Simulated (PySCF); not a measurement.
# C3H12N2Si: what the fields show

```yaml
atoms:
  - { symbol: C, position_ang: [2.7500, -0.1479, -0.3938] }
  - { symbol: C, position_ang: [1.3009, 0.2591, -0.6195] }
  - { symbol: C, position_ang: [0.3089, -0.4829, 0.2758] }
  - { symbol: Si, position_ang: [-1.5083, -0.1051, -0.0509] }
  - { symbol: N, position_ang: [-1.7144, 1.5833, 0.2658] }
  - { symbol: N, position_ang: [-2.6738, -0.9356, 0.9177] }
  - { symbol: H, position_ang: [2.8948, -1.2219, -0.5948] }
  - { symbol: H, position_ang: [3.4395, 0.4107, -1.0462] }
  - { symbol: H, position_ang: [3.0547, 0.0340, 0.6495] }
  - { symbol: H, position_ang: [1.2059, 1.3482, -0.4588] }
  - { symbol: H, position_ang: [1.0365, 0.0934, -1.6795] }
  - { symbol: H, position_ang: [0.4379, -1.5736, 0.1460] }
  - { symbol: H, position_ang: [0.5296, -0.2790, 1.3396] }
  - { symbol: H, position_ang: [-1.8116, -0.5761, -1.4480] }
  - { symbol: H, position_ang: [-0.9698, 2.2357, 0.0500] }
  - { symbol: H, position_ang: [-2.6231, 2.0101, 0.1249] }
  - { symbol: H, position_ang: [-2.6813, -0.8310, 1.9258] }
  - { symbol: H, position_ang: [-3.0153, -1.8456, 0.6336] }
```

Geometry: PBE0-D3(BJ)/def2-SVP.

Method: PBE0/def2-SVPD, SCF density, gas phase (PySCF).

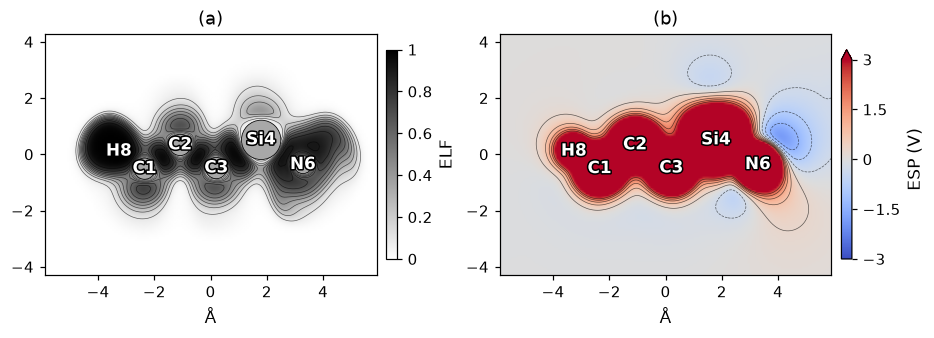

Figure 1. (a) electron localisation function; (b) electrostatic potential on the plane of atoms C3, Si4 and N6. Grey discs cover the atomic cores in the ELF map.

Question: Describe what can be read from this map.

Answer:
- Atoms in the plane: C, Si, N and H.
- C–C (1.52 Å): the ELF peaks at about 0.95 between the atoms; a covalent bond.
- Si–N (1.73 Å): the ELF peaks at about 0.90 between the atoms, as expected for a polar covalent bond.
- C–Si (1.88 Å): the ELF peaks at about 0.95 between the atoms (a covalent bond).
- C–H (1.10 Å): the ELF climbs to about 1 towards the hydrogen, as it does in any bond to H: an ordinary covalent bond to hydrogen.
- The ELF also peaks beside N6, away from the bonds: lone-pair regions.
- In this plane, outside the dense part of the molecule, the potential is most negative (−1.8 V) near N6.

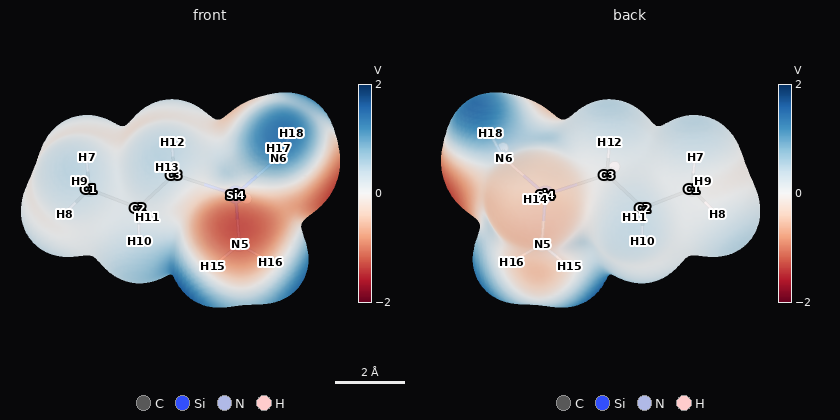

Figure 2. The molecular electrostatic potential painted on the density surface at 0.002 e/bohr³, seen from the front and from behind; the colour scale runs from red (negative) to blue (positive).

Question: Which sites attract a positive test charge, and which a negative one?

Answer: A positive charge is drawn to the negative regions and a negative charge to the positive ones. The most negative region (about −1.3 V) lies over N5 and N6, the most positive (about +1.5 V) over H15, H17 and H18.

Question: What dipole moment does the calculation give?

Answer: Its dipole moment is 0.39 D.

Timing: the TDDFT PBE0/def2-SVPD run behind this (18 atoms in its input) took 83 s of wall time on one thread of Arm Neoverse N1, with a peak memory of 1 GiB. The host was shared with other jobs.
